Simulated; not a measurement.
**C₂H₁₀AlNSi (SMILES C[SiH](N)[CH2][AlH2]): density, localisation and related maps**

The calculation's input:

```
crystal:
  periodic: [false, false, false]
  atoms:
    - {symbol: C, position_ang: [-1.512639, -0.458999, 0.904571]}
    - {symbol: Si, position_ang: [0.338518, -0.179534, 0.917944]}
    - {symbol: N, position_ang: [1.122434, -1.651992, 0.483387]}
    - {symbol: C, position_ang: [0.722699, 1.255029, -0.223288]}
    - {symbol: Al, position_ang: [-0.103291, 1.028675, -1.966785]}
    - {symbol: H, position_ang: [-1.802888, -1.212009, 1.640258]}
    - {symbol: H, position_ang: [-1.851283, -0.820432, -0.074123]}
    - {symbol: H, position_ang: [-2.057131, 0.463833, 1.122910]}
    - {symbol: H, position_ang: [0.805559, 0.115241, 2.302962]}
    - {symbol: H, position_ang: [0.977224, -2.066135, -0.423958]}
    - {symbol: H, position_ang: [2.058729, -1.828911, 0.808324]}
    - {symbol: H, position_ang: [1.813844, 1.302968, -0.327723]}
    - {symbol: H, position_ang: [0.385739, 2.193752, 0.230792]}
    - {symbol: H, position_ang: [0.282145, -0.233942, -2.857777]}
    - {symbol: H, position_ang: [-1.201457, 2.041757, -2.507994]}
basis:
  gaussian: {orbitals: def2-TZVPP}
hamiltonian: {xc: pbe0, dispersion: d4}
output: {orbitals: {seedname: orbitals}}
```

Launched as:

```sh
dft run in.yaml --threads 4 --pin off --events-out ev --progress --plain --max-ram 10444MiB
```

Geometry: PBE0-D4/def2-TZVP.

The calculation used RKS PBE0-D4/def2-TZVPP.

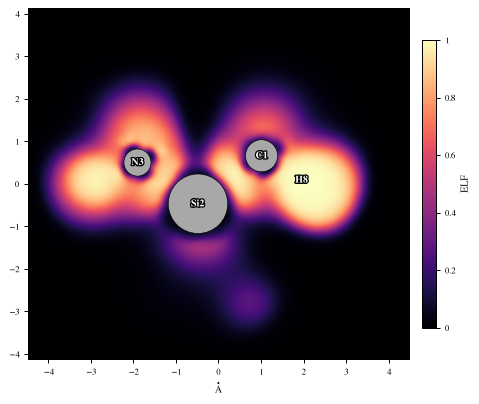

Figure 1. ELF on the plane of atoms Si2, C1 and H8. Grey discs cover the atomic cores.

Read the bonding off the picture.

Answer.
- The section cuts through C, Si, N and H sites.
- Si–N (1.72 Å): the ELF peaks at about 0.90 between the atoms (a shared but strongly polarised pair).
- C–Si (1.87 Å): the ELF peaks at about 1 between the atoms, as expected for localised, covalent bonding.
- C–H (1.09 Å): the ELF climbs to about 1 towards the hydrogen, as it does in any bond to H: an ordinary covalent bond to hydrogen.

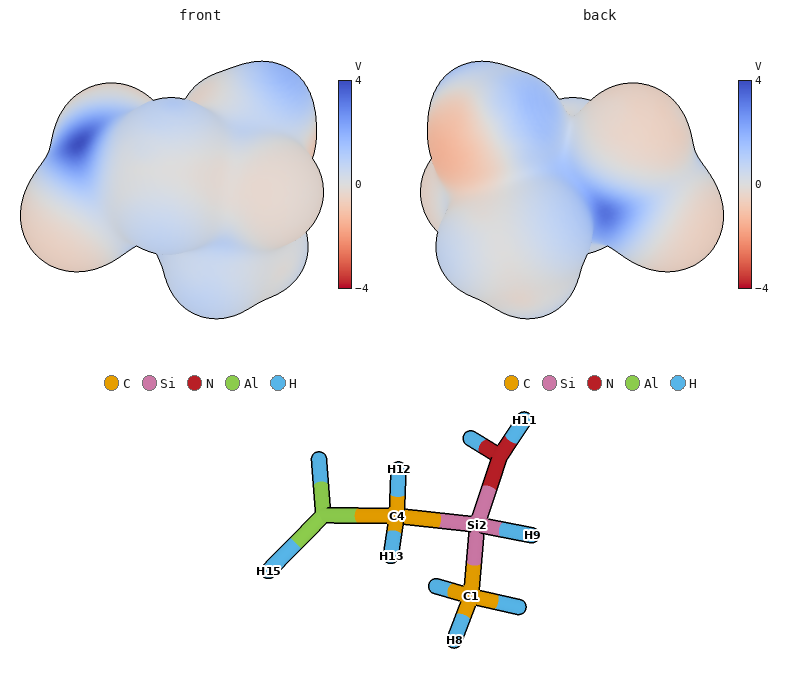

Figure 2. The electrostatic potential painted on the density surface at 0.002 e/bohr³, seen from the front and from behind; red is negative and blue positive. The bare structure is drawn below in the same view.

Describe the electrostatic potential map.

Answer. The most negative region (about −1.3 V) lies over N3, the most positive (about +3.4 V) over Al5. N3 is a likely acceptor of a hydrogen bond.

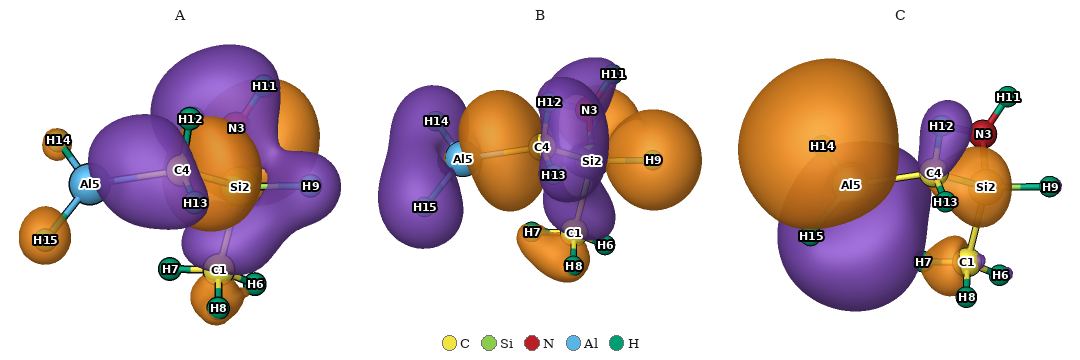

Figure 3. Three frontier orbitals at ±0.06 Å⁻³ᐟ² (orange and purple are the two phases), in no order.

Which picture is the HOMO−1, the HOMO and the LUMO?

Answer. B is the HOMO−1 (−7.83 eV). By Hirshfeld shares it lies mainly on C4 (about 30 %), Al5 (about 15 %), Si2 (about 10 %), H9 (about 10 %), N3 (about 10 %) and H15 (about 5 %). A is the HOMO (−7.12 eV). It lies mainly on N3 (about 50 %), C4 (about 15 %) and Si2 (about 10 %). C is the LUMO (−1.31 eV). By Hirshfeld shares it lies mainly on Al5 (about 70 %).

What is the HOMO–LUMO gap?

Answer. 5.81 eV between the orbital energies.

Time and hardware: the PBE0-D4/def2-TZVPP single point behind this (15 atoms in its input) took 4.5 s of wall time on 4 threads of Arm Neoverse V2. The host was shared, so the time is rough. The program was a development build.
